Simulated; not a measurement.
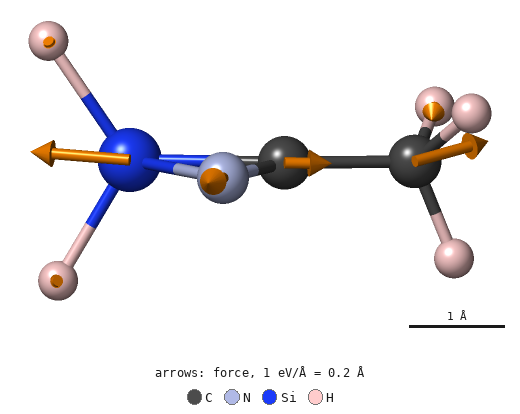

Starting geometry of C$_{2}$H$_{5}$NSi (coarse preliminary run) with the computed forces as orange arrows. A ball-and-stick model, seen face on.

The start comes from a force field.

Method: RKS PBE-D4/def2-SVP. (force threshold 0.03 eV/Å; at most 200 steps)

### What follows when this structure is relaxed?

It isn't relaxed: the largest force vector, on the Si atom, is 5.40 eV/Å. The final displacements have little in common with the starting forces (cosine between the two patterns 0.20). An H atom moves most after the best rigid fit: 0.41 Å. By element the largest moves are H 0.41 Å, N 0.31 Å, Si 0.20 Å, C 0.10 Å. Some distances before and after: C–Si 1.681 → 1.817 Å, C–C 1.396 → 1.487 Å, N–Si 1.770 → 1.847 Å, C–H 1.161 → 1.109 Å. Among the angles between lasting bonds that change: N–Si–H 105.9° → 116.4°, N–Si–H 109.4° → 116.3°, H–C–H 105.8° → 109.8°. Among other motions, torsion angles change about C–C by about 35°. After 7 accepted moves (8 points after the start) the energy has fallen by 0.750 eV. The largest force component goes from 3.8 to 0.016 eV/Å. The line search rejected the trial step at point 4 of the run, counted from 0.

The run behind this (9 atoms in its input) needed 14 s on 2 threads of Arm Neoverse V1. Launch command: `dft run in.yaml --threads 2 --pin off --events-out ev --progress --plain --max-ram 4352MiB`. The host was shared, so the time is rough. The program was a development build.
